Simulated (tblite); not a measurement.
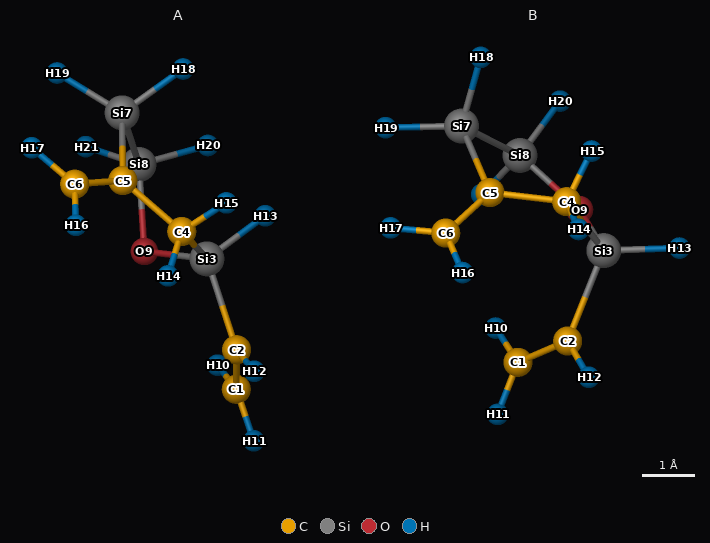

Two geometries of C₅H₁₂OSi₃, drawn at one scale. One is the start of a relaxation, the other its converged end. Style: ball-and-stick. Shown from a free direction.

Method: GFN2-xTB geometry optimisation, gas phase (tblite). 

### Which of the two is the end point?

Structure B is the relaxed one. Over 174 geometry steps the energy falls by 26.4 kcal/mol. H11 moves most after the best rigid fit: 2.24 Å. By element the largest moves are H 2.24 Å, O 1.75 Å, C 1.58 Å, Si 0.86 Å. Near-neighbour distances that change, for instance: Si3–Si8 2.710 → 3.076 Å, Si3–Si7 3.297 → 3.653 Å, Si3–O9 1.713 → 1.627 Å, Si8–O9 1.712 → 1.640 Å. Bond angles that change, for instance: Si3–O9–Si8 104.6° → 140.7°, H10–C1–H11 126.0° → 116.0°, O9–Si8–H21 113.3° → 104.2°. Among other motions, torsion angles change about Si3–O9 by about 95°, Si3–C4 by about 75°, Si8–O9 by about 60°.

Timing: the GFN2-xTB geometry optimisation behind this (21 atoms in its input) took 3.6 s on one thread of Arm Neoverse N1, with a peak memory of 0.18 GiB. The host was shared with other jobs.
